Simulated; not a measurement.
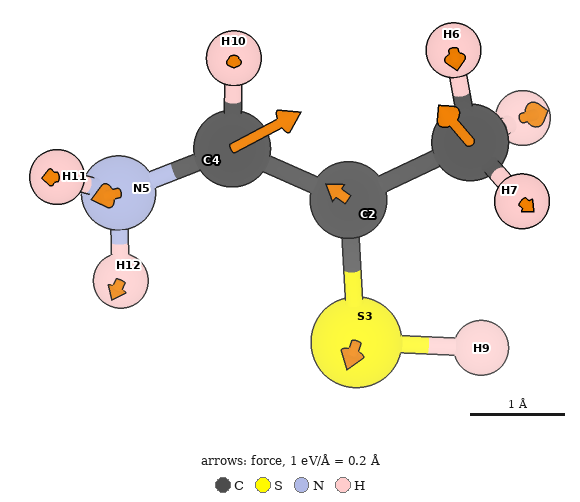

Starting geometry of C3H7NS (coarse preliminary run) with the computed forces as orange arrows. A ball-and-stick model, seen at a tilt.

The start comes from a force field.

The calculation used an electronic-structure code, RKS PBE-D4/def2-SVP. Set-up: force threshold 0.03 eV/Å; at most 200 steps.

Is this structure relaxed? If not, where do the atoms go?

Answer. It isn't relaxed: the largest force vector, on a C atom, is 4.57 eV/Å. The final displacements have little in common with the starting forces (cosine between the two patterns 0.03). The largest move after the best rigid fit is that of an H atom, 1.24 Å. By element the largest moves are H 1.24 Å, S 0.50 Å, C 0.21 Å, N 0.19 Å. Near-neighbour distances that change, for instance: C–H 1.051 → 1.113 Å, C–S 1.732 → 1.794 Å, C–H 1.167 → 1.110 Å, C–N 1.326 → 1.376 Å. Bond angles that change, for instance: H–C–H 112.7° → 106.4°, H–C–H 103.7° → 108.1°, C–C–N 130.5° → 126.4°. Among other motions, groups turn about C–S by about 80°. The energy falls by 54.8 kJ/mol in 14 accepted moves (15 points after the start). Largest force component: 3.8 eV/Å at the start, 0.018 eV/Å at the end. The line search rejected the trial step at point 10 of the run, counted from 0. The run took 20 s on 4 threads of Arm Neoverse V1, on a shared host.
